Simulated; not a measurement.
Input file:

```
crystal:
  periodic: [false, false, false]
  atoms:
    - {symbol: O, position_ang: [0.945203, -1.131083, 0.643707]}
    - {symbol: C, position_ang: [1.059045, 0.001614, 0.250573]}
    - {symbol: O, position_ang: [2.189858, 0.703331, 0.264894]}
    - {symbol: O, position_ang: [0.076974, 0.726537, -0.257611]}
    - {symbol: Si, position_ang: [-1.448055, -0.001526, -0.357682]}
    - {symbol: H, position_ang: [2.864378, 0.126176, 0.643544]}
    - {symbol: H, position_ang: [-1.388499, -1.184284, -1.242932]}
    - {symbol: H, position_ang: [-2.278434, 1.065948, -0.956040]}
    - {symbol: H, position_ang: [-1.932071, -0.353110, 0.994445]}
basis:
  gaussian: {orbitals: def2-TZVPP}
hamiltonian: {xc: pbe0, dispersion: d4}
output: {orbitals: {seedname: orbitals}}
```

Command:

```sh
dft run in.yaml --threads 2 --pin off --events-out ev --progress --plain --max-ram 4352MiB
```

Geometry: PBE0-D4/def2-TZVP.

Level of theory: RKS PBE0-D4/def2-TZVPP.

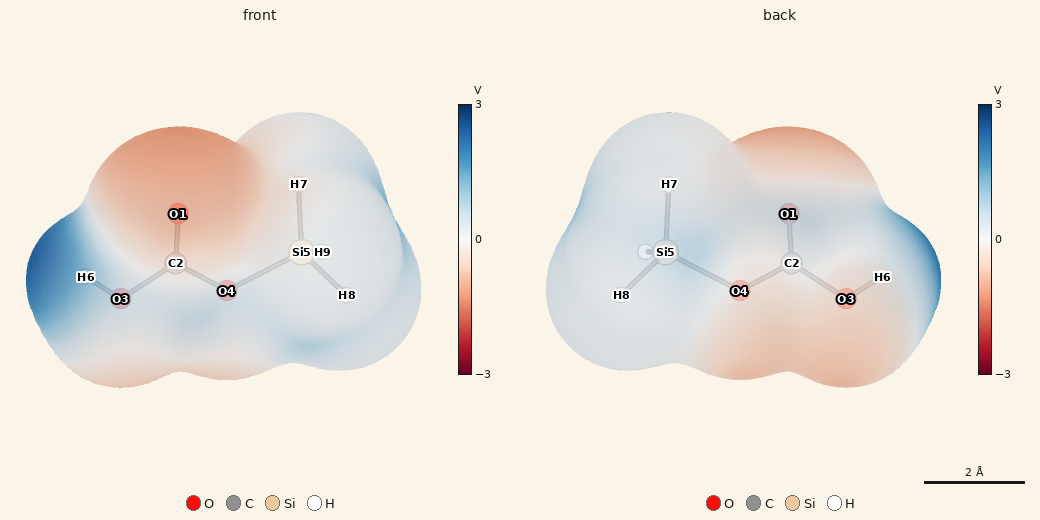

CH$_{4}$O$_{3}$Si. The molecular electrostatic potential painted on the density surface at 0.001 e/bohr³, seen from the front and from behind; the colour scale runs from red (negative) to blue (positive).

> Where is the surface potential most negative and most positive?

The most negative region (about −1.3 V) lies over O1, the most positive (about +2.4 V) over H6. O1 is a likely acceptor of a hydrogen bond.

Run time: the PBE0-D4/def2-TZVPP single point behind this (9 atoms in its input) needed 4 s on 2 threads of Arm Neoverse V1. The host was shared with other jobs. The program was a development build.
